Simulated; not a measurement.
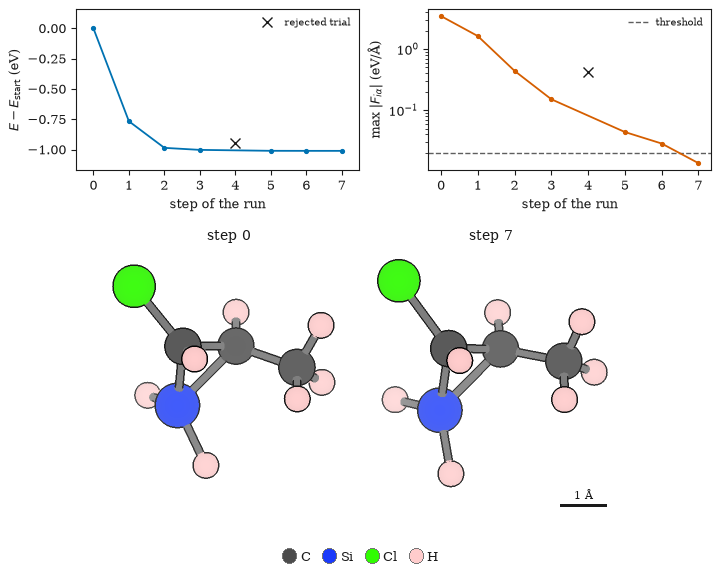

First and last geometry of a relaxation of C3H7ClSi, with the history of the run. A ball-and-stick model, seen from a free direction.

The run prepares the start of a later molecular dynamics calculation, from a guessed geometry.

Computed with RKS r2SCAN/6-31G.

Input file:
```yaml
crystal:
  periodic: [false, false, false]
  atoms:
    - { symbol: C, position_ang: [-1.275, -0.6518, 0.4465] }
    - { symbol: C, position_ang: [-0.2249, 0.3804, 0.2913] }
    - { symbol: Si, position_ang: [1.5062, -0.2495, 0.05] }
    - { symbol: C, position_ang: [0.4632, 0.662, -1.0432] }
    - { symbol: Cl, position_ang: [0.7862, 2.285, -1.4963] }
    - { symbol: H, position_ang: [-1.3335, -1.0142, 1.4436] }
    - { symbol: H, position_ang: [-1.2269, -1.4305, -0.2784] }
    - { symbol: H, position_ang: [-2.2482, -0.0942, 0.2668] }
    - { symbol: H, position_ang: [-0.2946, 1.2074, 1.0513] }
    - { symbol: H, position_ang: [2.386, 0.4655, 1.0758] }
    - { symbol: H, position_ang: [1.4866, -1.7343, 0.1156] }
    - { symbol: H, position_ang: [0.0519, 0.119, -1.8892] }
basis:
  gaussian: { orbitals: "6-31G" }
hamiltonian:
  xc: r2scan
relax:
  f_tol: 0.02
  max_steps: 40
```

Launched with:
```bash
dft run input.yaml --threads 2 --pin off --max-ram 3072MiB --backend cpu --events-out ev --progress --plain --runs-dir out
```

### What do the curves and the structures tell?

It converged. After 6 accepted moves (7 points after the start) the energy has fallen by 1.011 eV. The largest force component goes from 3.5 to 0.014 eV/Å. The line search rejected the trial step at point 4 of the run, counted from 0. The atom that moves furthest after the best rigid fit is H11 (0.42 Å). Largest moves by element: H 0.42 Å, Si 0.22 Å, C 0.18 Å, Cl 0.14 Å. Among the contacts that change: C4–Cl5 1.716 → 1.865 Å, Si3–C4 1.765 → 1.909 Å, C2–Si3 1.858 → 1.936 Å, Si3–H10 1.529 → 1.489 Å. Among the angles between lasting bonds that change: C2–Si3–H11 108.7° → 120.0°, C2–Si3–H10 106.9° → 118.1°, C1–C2–Si3 116.0° → 124.7°.

Limits of the set-up: the basis has no polarisation functions, which atoms past neon need.

The r2SCAN/6-31G relaxation behind this (12 atoms in its input) took 54 s of wall time on 2 threads of Arm Neoverse N1, with a peak memory of 0.17 GiB. The host was shared, so the time is rough. The program was a development build.
